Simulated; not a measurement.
Input file:

```
crystal:
  periodic: [false, false, false]
  atoms:
    - symbol: F
      position_ang: [2.112073, -1.699968, 1.360331]
    - symbol: F
      position_ang: [0.355743, 2.810076, 0.067698]
    - symbol: "N"
      position_ang: [0.544904, 0.016199, -0.229886]
    - symbol: O
      position_ang: [1.820757, 1.014004, 1.517942]
    - symbol: Si
      position_ang: [2.067303, -0.321320, 0.524253]
    - symbol: Si
      position_ang: [0.336339, 1.381227, 0.815840]
    - symbol: H
      position_ang: [3.305502, -0.300176, -0.276122]
    - symbol: H
      position_ang: [0.003935, -0.406885, -0.970912]
    - symbol: H
      position_ang: [-0.811111, 1.431035, 1.740535]
basis:
  gaussian: {orbitals: def2-SVPD}
hamiltonian: {xc: {name: PBE0}}
output: {forces: true, orbitals: {seedname: orbitals}}
```

Run with:

```sh
dft run input.yaml --threads 2 --pin off --max-ram 4350MiB --events-out events.jsonl --progress --plain --runs-dir runs
```

Geometry: PBE0-D3(BJ)/def2-SVP.

Level of theory: isolated molecule in a Gaussian basis; Kohn-Sham density functional theory, functional PBE0.

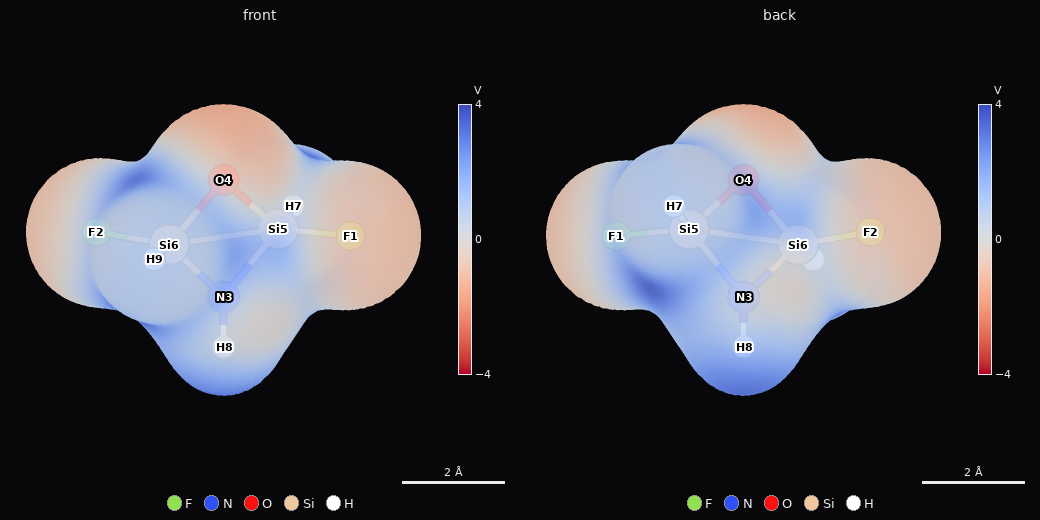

F2H3NOSi2. The molecular electrostatic potential painted on the density surface at 0.004 e/bohr³, seen from the front and from behind; red is negative and blue positive.

**Where is the surface potential most negative and most positive?**

The most negative region (about −1.4 V) lies over O4, the most positive (about +3.4 V) over Si5 and Si6. O4 is a likely acceptor of a hydrogen bond.

Time and hardware: the run behind this (9 atoms in its input) took 6.3 s on 2 threads of Intel Xeon Platinum 8259CL (Skylake/Cascade Lake). The host was shared, and the program was a development build.
